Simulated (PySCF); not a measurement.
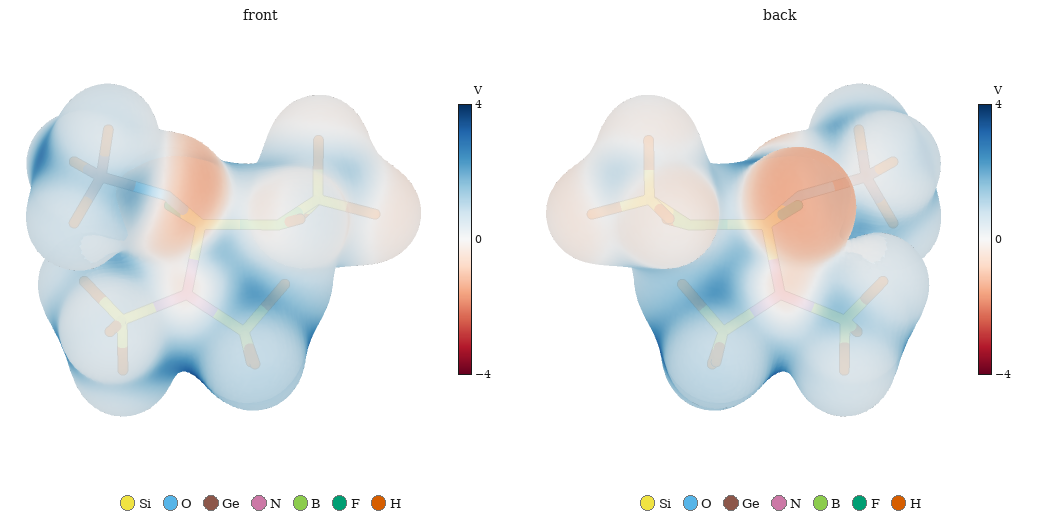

The picture shows: BFGeH$_{13}$NOSi$_{4}$. The molecular electrostatic potential painted on the density surface at 0.004 e/bohr³, seen from the front and from behind; the colour scale runs from red (negative) to blue (positive).

Geometry: GFN2-xTB.

Theory: PBE0/pcSseg-1, SCF density, gas phase, non-relativistic (PySCF 2.14.0).

```xyz
22

Si    0.5709    0.2078    0.0557
O     1.0361    1.5036   -0.8001
Ge    1.6533    1.8634   -2.3889
N    -1.0129   -0.3596   -0.5321
Si   -2.1012   -0.6340    0.7523
Si   -1.3903   -0.5455   -2.2214
B     0.2413    0.3165    1.9633
Si    1.1492   -0.9357    3.1748
F     1.5396   -0.9809   -0.5165
H     0.4756    2.1255   -3.2828
H     2.4920    0.7188   -2.8658
H     2.4618    3.1033   -2.1430
H    -3.2531    0.2663    0.7895
H    -2.4783   -2.0317    0.9498
H    -1.1394   -0.2515    1.9228
H    -2.0220    0.6923   -2.7061
H    -0.1591   -0.8268   -2.9614
H    -2.3419   -1.6593   -2.2955
H    -0.0105    1.3824    2.4077
H     1.1496   -2.3492    2.7521
H     0.5732   -0.9984    4.5359
H     2.5663   -0.6073    3.4098
```

**Where is the surface potential most negative and most positive?**

The most negative region (about −1.4 V) lies over F9, the most positive (about +3.3 V) over Si5.

**How polar is the molecule by this calculation?**

Its dipole moment is 3.56 D.

The PBE0/pcSseg-1 NMR shielding run behind this (22 atoms in its input) took 1.8 min on one thread of Arm Neoverse V2, with a peak memory of 1.4 GiB. The host was shared with other jobs.
